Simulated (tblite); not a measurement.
# Ge3H7F: geometry relaxation

- system: Ge3H7F
- method: GFN2-xTB geometry optimisation, gas phase (tblite 0.8.0)

It belongs to a series of runs on one base structure; here: H on Ge replaced by F.

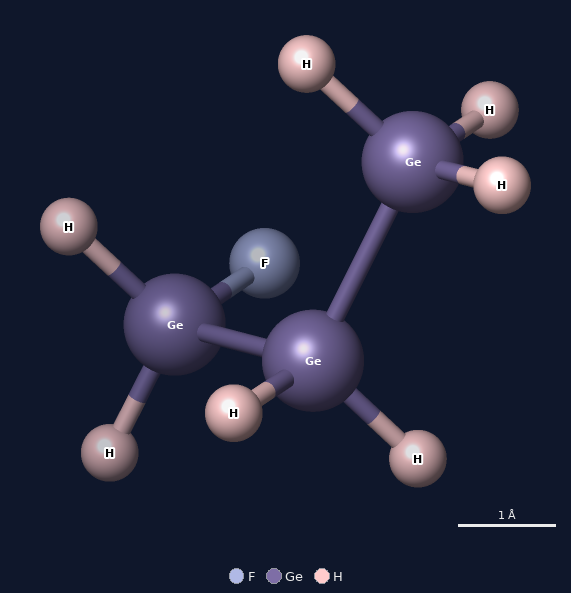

**Figure 1.** The structure as given in the input (ball-and-stick view, seen at a tilt). Sticks mark near contacts.

The input:
```
{"job": {"kind": "relax", "xc": "GFN2-xTB", "basis": "xTB"}, "charge": 0, "multiplicity": 1}
F     -2.262100     1.335400    -0.853400
Ge    -1.967000     0.045300     0.279900
Ge     0.145500    -0.990800    -0.222100
Ge     1.867900     0.665400    -0.100900
H     -3.093700    -1.017000     0.200800
H     -1.915500     0.618600     1.724100
H      0.421000    -2.119000     0.787500
H      0.093600    -1.567200    -1.655700
H      1.915800     1.239800     1.343500
H      1.570900     1.792900    -1.100700
H      3.229100    -0.000900    -0.428900
```

The first line tells a small driver script what to run in tblite; the rest is the geometry in Å.

Hardware: 1 CPU thread, shared host.

Command:
```bash
OMP_NUM_THREADS=1 python <driver script> task.json out
```

The program's output:
```
step      E/eV     max force
  0    -384.32309    1.380
  1    -384.38159    0.976
  2    -384.51833    0.758
  3    -384.53744    0.707
  4    -384.57400    0.295
  5    -384.58225    0.262
  6    -384.59323    0.344
  7    -384.60176    0.389
  8    -384.61174    0.291
  9    -384.61686    0.208
 10    -384.62046    0.157
 11    -384.62267    0.152
 12    -384.62432    0.135
 13    -384.62559    0.100
 14    -384.62640    0.105
 15    -384.62700    0.078
 16    -384.62765    0.077
 17    -384.62836    0.078
 18    -384.62889    0.060
 19    -384.62914    0.040
 20    -384.62927    0.029
 21    -384.62946    0.043
 22    -384.62981    0.070
 23    -384.63038    0.105
 24    -384.63102    0.102
 25    -384.63144    0.060
 26    -384.63164    0.044
 27    -384.63182    0.050
 28    -384.63214    0.061
 29    -384.63271    0.089
 30    -384.63349    0.098
 31    -384.63415    0.067
 32    -384.63448    0.043
 33    -384.63467    0.042
 34    -384.63489    0.050
 35    -384.63523    0.064
 36    -384.63569    0.061
 37    -384.63617    0.062
 38    -384.63651    0.052
 39    -384.63667    0.037
 40    -384.63676    0.030
 41    -384.63685    0.026
 42    -384.63700    0.037
 43    -384.63727    0.052
 44    -384.63772    0.082
 45    -384.63817    0.080
 46    -384.63842    0.042
 47    -384.63848    0.015
 48    -384.63850    0.013
 49    -384.63853    0.015
 50    -384.63858    0.024
 51    -384.63863    0.025
 52    -384.63867    0.015
 53    -384.63868    0.008
```

Trajectory as extended XYZ (Å, eV, eV/Å), 10 of the 54 frames kept, from step=0 to step=53:
```
11
Properties=species:S:1:pos:R:3:forces:R:3 step=0 energy=-384.32309
F    -2.2621    1.3354   -0.8534   -0.2800   0.1400   0.0650
Ge   -1.9670    0.0453    0.2799    0.6280  -1.1000   0.5480
Ge    0.1455   -0.9908   -0.2221    0.0920   0.2850  -0.2280
Ge    1.8679    0.6654   -0.1009    0.0970  -0.1910   0.1000
H    -3.0937   -1.0170    0.2008   -0.1390   0.5520  -0.0450
H    -1.9155    0.6186    1.7241   -0.3410   0.1740  -0.4210
H     0.4210   -2.1190    0.7875   -0.1580   0.1210  -0.4030
H     0.0936   -1.5672   -1.6557    0.0500  -0.1060   0.4940
H     1.9158    1.2398    1.3435    0.1470  -0.1020  -0.6730
H     1.5709    1.7929   -1.1007    0.2910  -0.2740   0.4060
H     3.2291   -0.0009   -0.4289   -0.3850   0.5000   0.1560
11
Properties=species:S:1:pos:R:3:forces:R:3 step=6 energy=-384.59323
F    -2.2937    1.2721   -0.7671   -0.0980   0.1650  -0.1280
Ge   -1.9202   -0.0433    0.3181   -0.0070  -0.2600   0.2250
Ge    0.1850   -0.9703   -0.2440   -0.1790  -0.0150  -0.0680
Ge    1.8738    0.6446   -0.1019    0.1610   0.0620   0.0190
H    -3.1446   -0.9226    0.1903   -0.1100   0.0580  -0.0220
H    -1.9871    0.6593    1.6584   -0.0870   0.0700   0.0160
H     0.3952   -2.1071    0.7078    0.0520  -0.1590   0.0400
H     0.1024   -1.6118   -1.5984    0.0240  -0.1020  -0.0550
H     1.9509    1.2393    1.2648    0.0460   0.0390   0.0590
H     1.6277    1.7669   -1.0440    0.0420   0.1100  -0.0700
H     3.2160    0.0756   -0.4099    0.1550   0.0310  -0.0160
11
Properties=species:S:1:pos:R:3:forces:R:3 step=12 energy=-384.62432
F    -2.3184    1.2600   -0.7497    0.0120  -0.0370  -0.0010
Ge   -1.9466   -0.0767    0.3546   -0.0020   0.0760  -0.1120
Ge    0.1835   -0.9831   -0.2540   -0.0350   0.0270   0.0090
Ge    1.9051    0.6551   -0.1088    0.0530  -0.0600   0.0280
H    -3.2100   -0.8910    0.1831   -0.0580  -0.0300   0.0290
H    -2.0361    0.6914    1.6582   -0.0350  -0.0220   0.0600
H     0.4051   -2.1451    0.6867    0.0540  -0.0240   0.0040
H     0.1079   -1.6594   -1.6065   -0.0110   0.0290   0.0370
H     1.9795    1.2535    1.2680    0.0190  -0.0260  -0.0450
H     1.6638    1.7920   -1.0470    0.0340   0.0220  -0.0180
H     3.2716    0.1059   -0.4105   -0.0330   0.0450   0.0100
11
Properties=species:S:1:pos:R:3:forces:R:3 step=18 energy=-384.62889
F    -2.3230    1.2591   -0.7617   -0.0050  -0.0100  -0.0050
Ge   -1.9625   -0.0704    0.3466   -0.0360  -0.0050   0.0370
Ge    0.1740   -0.9794   -0.2453    0.0530  -0.0080   0.0270
Ge    1.9132    0.6481   -0.1125   -0.0220   0.0090  -0.0190
H    -3.2320   -0.8899    0.1930    0.0080   0.0040  -0.0090
H    -2.0581    0.6803    1.6676   -0.0150  -0.0160  -0.0220
H     0.4268   -2.1532    0.6811   -0.0010   0.0430  -0.0070
H     0.1038   -1.6548   -1.5963   -0.0200   0.0210  -0.0110
H     1.9933    1.2478    1.2589    0.0100   0.0010   0.0210
H     1.6864    1.7945   -1.0471    0.0110  -0.0080  -0.0020
H     3.2835    0.1205   -0.4101    0.0160  -0.0310  -0.0100
11
Properties=species:S:1:pos:R:3:forces:R:3 step=24 energy=-384.63102
F    -2.3298    1.2439   -0.7673   -0.0020  -0.0020   0.0060
Ge   -1.9736   -0.0789    0.3517    0.0360  -0.0230  -0.0180
Ge    0.1816   -0.9673   -0.2349   -0.0820   0.0470  -0.0390
Ge    1.9245    0.6505   -0.1157    0.0230   0.0330   0.0070
H    -3.2442   -0.8918    0.1891    0.0090  -0.0280  -0.0180
H    -2.0880    0.6692    1.6675   -0.0140   0.0270   0.0300
H     0.4443   -2.1350    0.6861    0.0070  -0.0360   0.0240
H     0.0854   -1.6286   -1.5925    0.0090   0.0020   0.0150
H     2.0097    1.2420    1.2622    0.0190   0.0020  -0.0300
H     1.7062    1.7956   -1.0551    0.0150  -0.0120   0.0210
H     3.2893    0.1032   -0.4170   -0.0190  -0.0110   0.0020
11
Properties=species:S:1:pos:R:3:forces:R:3 step=29 energy=-384.63271
F    -2.3349    1.2323   -0.7685   -0.0090   0.0080   0.0050
Ge   -1.9817   -0.0852    0.3577   -0.0360   0.0360   0.0280
Ge    0.1723   -0.9500   -0.2317    0.0600  -0.0520   0.0400
Ge    1.9331    0.6552   -0.1175   -0.0200  -0.0700   0.0080
H    -3.2450   -0.9067    0.1781    0.0150  -0.0250  -0.0050
H    -2.1133    0.6689    1.6734   -0.0110  -0.0080  -0.0170
H     0.4544   -2.1248    0.6894   -0.0260   0.0480  -0.0450
H     0.0757   -1.6121   -1.5878    0.0040  -0.0050   0.0000
H     2.0311    1.2428    1.2571    0.0210   0.0260   0.0180
H     1.7270    1.7972   -1.0548    0.0090   0.0520  -0.0290
H     3.2868    0.0850   -0.4215   -0.0090  -0.0100  -0.0030
11
Properties=species:S:1:pos:R:3:forces:R:3 step=35 energy=-384.63523
F    -2.3520    1.2182   -0.7680   -0.0220   0.0130   0.0120
Ge   -1.9998   -0.0887    0.3700   -0.0100   0.0060  -0.0120
Ge    0.1668   -0.9289   -0.2183   -0.0010   0.0460  -0.0040
Ge    1.9444    0.6546   -0.1201    0.0070   0.0630  -0.0110
H    -3.2388   -0.9428    0.1594    0.0250   0.0020   0.0120
H    -2.1687    0.6656    1.6803   -0.0140  -0.0120  -0.0140
H     0.4643   -2.1001    0.6871   -0.0080  -0.0480   0.0290
H     0.0605   -1.5822   -1.5761    0.0090  -0.0140  -0.0170
H     2.0787    1.2513    1.2513    0.0050  -0.0070  -0.0150
H     1.7707    1.8100   -1.0594    0.0080  -0.0430   0.0260
H     3.2792    0.0457   -0.4322    0.0020  -0.0070  -0.0070
11
Properties=species:S:1:pos:R:3:forces:R:3 step=41 energy=-384.63685
F    -2.3802    1.2197   -0.7613   -0.0220   0.0040   0.0010
Ge   -2.0103   -0.0866    0.3711    0.0160  -0.0050  -0.0100
Ge    0.1677   -0.9089   -0.2075   -0.0140  -0.0060  -0.0090
Ge    1.9584    0.6628   -0.1209    0.0020  -0.0150   0.0010
H    -3.2223   -0.9725    0.1524   -0.0100  -0.0080  -0.0090
H    -2.2186    0.6575    1.6786    0.0040   0.0030   0.0160
H     0.4605   -2.0938    0.6906   -0.0140   0.0170   0.0020
H     0.0566   -1.5638   -1.5683    0.0150   0.0130   0.0140
H     2.1180    1.2592    1.2460    0.0050  -0.0010   0.0050
H     1.8047    1.8143   -1.0628   -0.0070  -0.0090  -0.0060
H     3.2710    0.0145   -0.4439    0.0250   0.0070  -0.0040
11
Properties=species:S:1:pos:R:3:forces:R:3 step=47 energy=-384.63848
F    -2.4366    1.2246   -0.7503   -0.0030  -0.0020  -0.0010
Ge   -2.0245   -0.0814    0.3676   -0.0040  -0.0020  -0.0040
Ge    0.1653   -0.8844   -0.1989    0.0030   0.0000  -0.0020
Ge    1.9839    0.6549   -0.1194   -0.0080   0.0060  -0.0030
H    -3.2092   -1.0028    0.1368   -0.0010   0.0040   0.0000
H    -2.2538    0.6436    1.6839    0.0090  -0.0080   0.0000
H     0.4344   -2.0714    0.7022   -0.0040   0.0020   0.0080
H     0.0728   -1.5389   -1.5596   -0.0060  -0.0050  -0.0050
H     2.1586    1.2605    1.2418    0.0140  -0.0020  -0.0040
H     1.8246    1.7981   -1.0707    0.0020   0.0070   0.0000
H     3.2899   -0.0001   -0.4594    0.0000  -0.0010   0.0110
11
Properties=species:S:1:pos:R:3:forces:R:3 step=53 energy=-384.63868
F    -2.4448    1.2242   -0.7497   -0.0010   0.0010   0.0000
Ge   -2.0266   -0.0823    0.3653    0.0000   0.0000  -0.0020
Ge    0.1646   -0.8820   -0.1994   -0.0020   0.0020  -0.0020
Ge    1.9850    0.6564   -0.1207    0.0040   0.0020   0.0010
H    -3.2096   -1.0050    0.1343   -0.0040   0.0000   0.0000
H    -2.2536    0.6377    1.6845    0.0040  -0.0040   0.0000
H     0.4297   -2.0664    0.7071    0.0010   0.0040  -0.0020
H     0.0713   -1.5384   -1.5599    0.0010  -0.0060   0.0040
H     2.1705    1.2600    1.2398   -0.0040   0.0040   0.0030
H     1.8283    1.8009   -1.0717    0.0040   0.0000   0.0040
H     3.2905   -0.0023   -0.4557   -0.0020  -0.0030  -0.0070
```

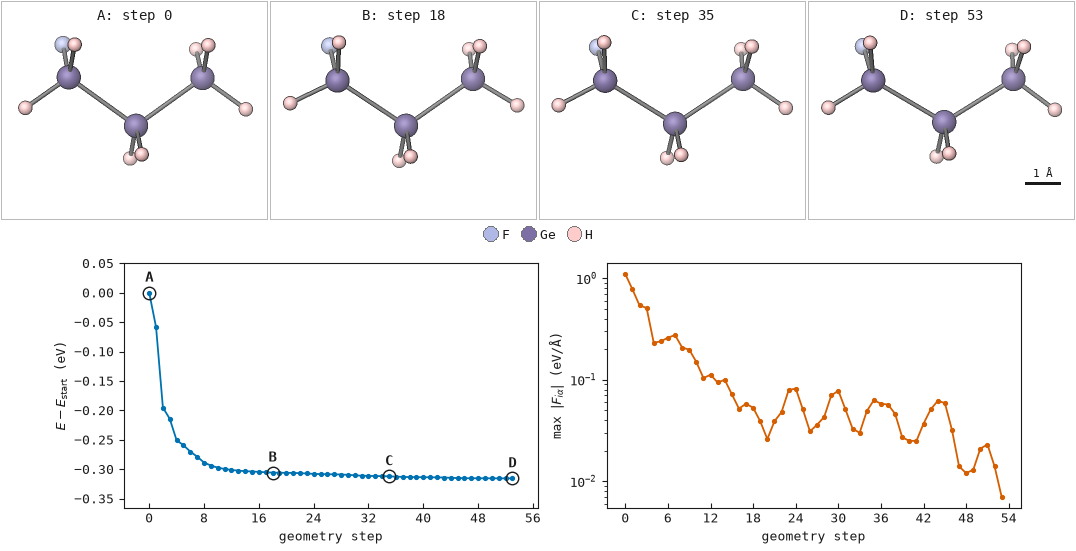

**Figure 2.** Frames of the relaxation (ball-and-stick view, seen at a tilt) above the curves, on which the letters mark them (steps are counted from 0).

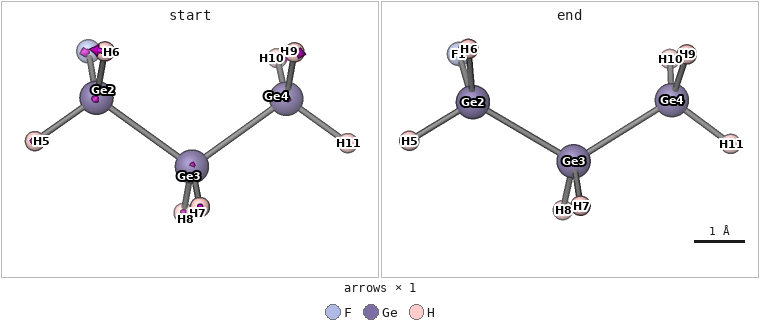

**Figure 3.** Before (left) and after (right) the relaxation, at one scale (ball-and-stick view, seen at a tilt). The pink arrows give the displacements, at true length. After 53 geometry steps the energy has fallen by 0.316 eV. Largest force component: 1.1 eV/Å at the start, 0.007 eV/Å at the end. The atom that moves furthest after the best rigid fit is H6 (0.34 Å). By element the largest moves are H 0.34 Å, F 0.24 Å, Ge 0.16 Å. Distances before and after: Ge4–H9 1.555 → 1.500 Å, Ge4–H11 1.551 → 1.500 Å, Ge4–H10 1.536 → 1.496 Å, Ge2–H5 1.551 → 1.518 Å. Among the angles that change: Ge3–Ge2–H6 108.9° → 119.9°, F1–Ge2–H5 110.6° → 99.7°, F1–Ge2–H6 109.7° → 99.3°. (Atoms are counted from 1 in the order of the input.)

Results in brief:

- outcome: converged
- total energy: −384.6387 eV
- peak memory: 0.18 GiB

The GFN2-xTB geometry optimisation behind this (11 atoms in its input) took 0.25 s (wall time) on one thread of Arm Neoverse V2. The machine was shared with other jobs.
